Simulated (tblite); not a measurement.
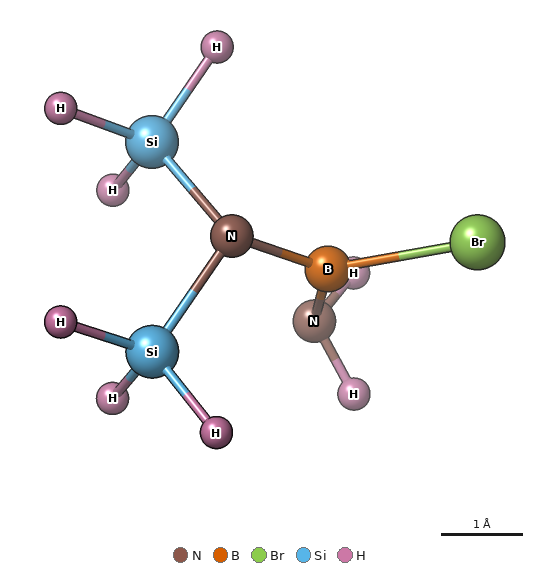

Starting structure of BSi2N2H8Br (charge +1, multiplicity 2). The picture is a ball-and-stick view, seen at a tilt.

Method: GFN2-xTB geometry optimisation, gas phase (tblite 0.8.0).

```xyz
14

N     1.7480    0.0477   -0.8419
B     1.1153   -0.4830    0.4355
Br    2.2813   -1.4486    1.7750
N    -0.3693   -0.3018    0.7339
Si   -1.3258   -1.0831   -0.5581
Si   -0.7622    1.4420    0.7609
H     2.5094    0.7027   -0.5659
H     2.1868   -0.7550   -1.3263
H    -2.7547   -0.9407   -0.2757
H    -1.0273   -0.4485   -1.8546
H    -0.9973   -2.5146   -0.6391
H     0.0419    2.1093    1.7998
H    -0.4678    2.0469   -0.5363
H    -2.1789    1.6261    1.0707
```

### Where does the relaxation end?

H8 moves most after the best rigid fit: 1.40 Å. Largest moves by element: H 1.40 Å, Br 1.06 Å, N 0.75 Å, Si 0.17 Å, B 0.16 Å. Among the contacts that change: N1–B2 1.521 → 1.364 Å, B2–Br3 2.021 → 1.931 Å, B2–N4 1.525 → 1.441 Å, N1–H7 1.042 → 1.008 Å. Bond angles that change, for instance: B2–N1–H7 107.5° → 124.4°, B2–N1–H8 107.4° → 123.5°, Si5–N4–Si6 108.6° → 122.3°. After 115 geometry steps the energy has fallen by 190.3 kJ/mol.

The structure at the end:

```xyz
14

N     2.1950   -0.2291   -0.5120
B     1.1052   -0.4366    0.2813
Br    1.2283   -1.4398    1.9267
N    -0.2464    0.0153    0.0696
Si   -1.4067   -1.0945   -0.7112
Si   -0.7385    1.5969    0.7344
H     2.1797    0.2858   -1.3782
H     3.1164   -0.5814   -0.2967
H    -2.4003   -1.3777    0.3234
H    -1.9053   -0.2466   -1.7988
H    -0.6216   -2.2432   -1.1490
H     0.4010    2.0806    1.5068
H    -0.9516    2.3482   -0.5094
H    -1.9557    1.3215    1.4911
```

The end point in the same view:

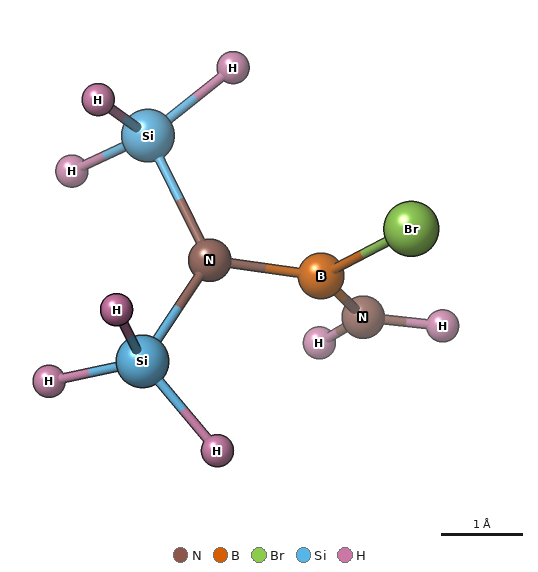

Cost: the GFN2-xTB geometry optimisation behind this (14 atoms in its input) took 0.84 s (wall time) on one thread of Arm Neoverse V2, with a peak memory of 0.18 GiB. The host was shared with other jobs, which can slow a run.
